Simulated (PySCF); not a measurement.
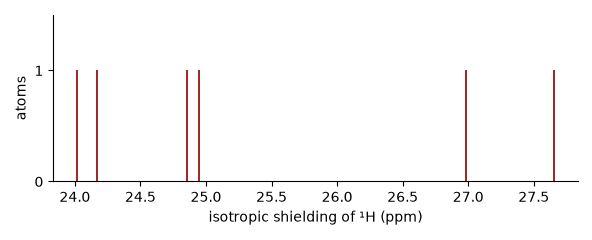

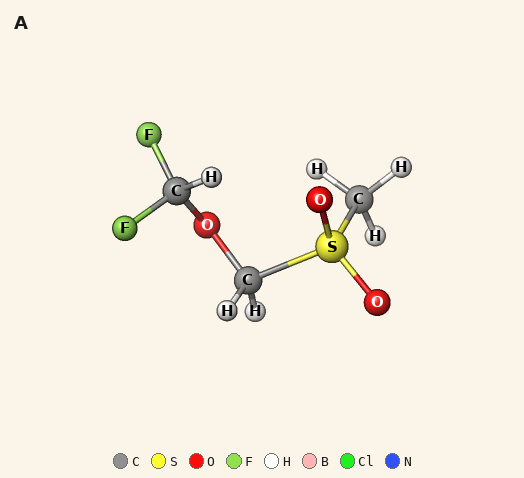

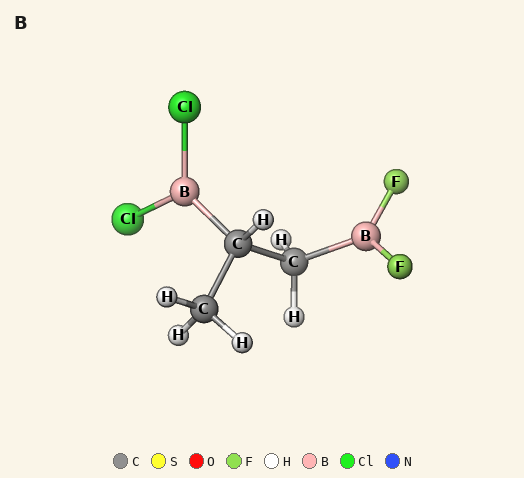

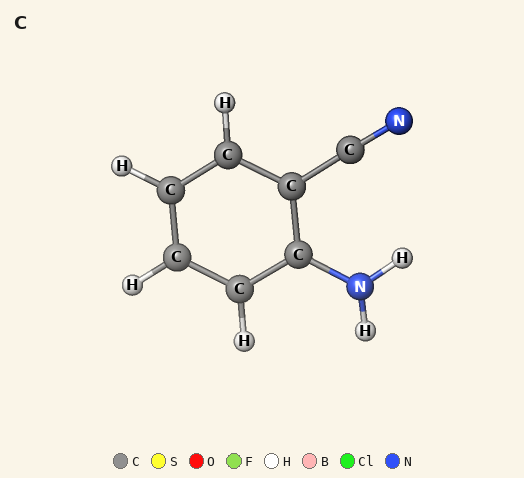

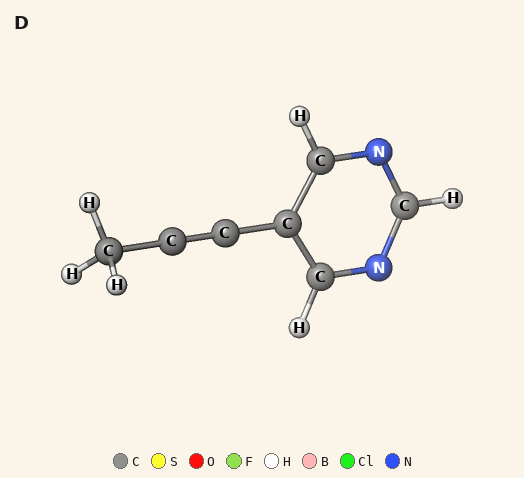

The sticks are computed shieldings of one of the molecules, for one fixed geometry (GFN2-xTB) with near-equal lines merged to their mean. Low shielding means a high chemical shift. Method: GIAO PBE0/pcSseg-1 NMR shielding, non-relativistic, gas phase (PySCF 2.14.0).

> Match the spectrum to a structure.

C, `N#Cc1ccccc1N`. Its 6 H atoms give lines at 24.02, 24.17, 24.85, 24.95, 26.98, 27.65 ppm.

Timing: 4 timed runs behind this (PBE0/pcSseg-1 NMR shielding; inputs of 15 atoms) needed 25 to 44 s of wall time each, on one thread of various AMD EPYC and Intel Xeon processors. The hosts were shared with other jobs, which can slow a run.
